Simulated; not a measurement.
Below: the electronic bands of Ge wire along [111], 24 atoms a period, H-terminated.

Method: DFT PBE, plane waves, PAW; relaxation at a fixed period. Run with stretch 1.02, cutoff 420 eV, 1×1×6 k-mesh, Fermi-Dirac occupations, smearing width 0.05 eV, PAW set soft 2. Values taken over the cell's volume include its vacuum. The program's warnings: k point list ram cut and stress SCF threshold loose.

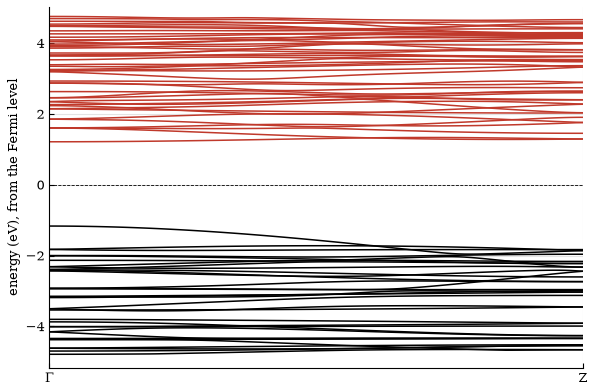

Electronic bands along the path; lines of filled and empty bands in two colours.

What does this show?

The path shows a direct gap of 2.38 eV (valence top at Γ, conduction bottom at Γ). The 360 valence electrons fill 180 bands exactly, which allows a gap.

The run (relaxation of atoms and bands, PBE, GeH, 48 atoms, k-mesh 1×1×6, cutoff 420 eV) took 48 min on 4 threads of Arm Neoverse V1, shared host.

[Hosts, paths, dates, database ids (printed as entryN), source tags and the programs' standing remarks are cut or masked in the printed files.]
